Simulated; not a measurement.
# La on W(100): the work function

The potential energy of an electron, averaged over planes parallel to the surface, for a clean slab of W(100) and one with La on its upper face (PBE). Zero is each slab's Fermi level.

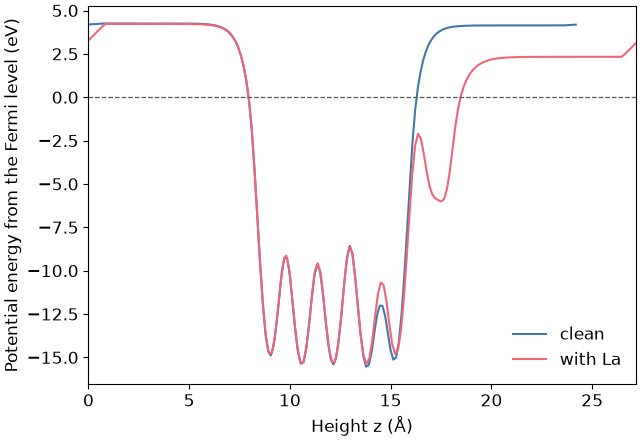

There is one La atom to 20.0 Å² of surface. La lowers the work function of the covered face from 4.14 to 2.33 eV; the bare lower face of the same slab stays at 4.22 eV. A drop means that the layer carries a dipole with its positive end outwards, of 0.20 e Å for each adsorbate. The slopes at the cell's edges are the counter-step of the dipole correction.

Values given without a source come from calculations.

Measured cost of the runs behind these results (PBE, cutoff 420 eV), all on 4 threads of Intel Xeon 6975P-C (Granite Rapids), shared host:

| run | formula | atoms | k-mesh | wall time |
| --- | --- | --- | --- | --- |
| relaxation of atoms | W | 5 | 12×12×1 | 19 s |
| relaxation of atoms and DOS | LaW10 | 22 | 6×6×1 | 4.5 min |
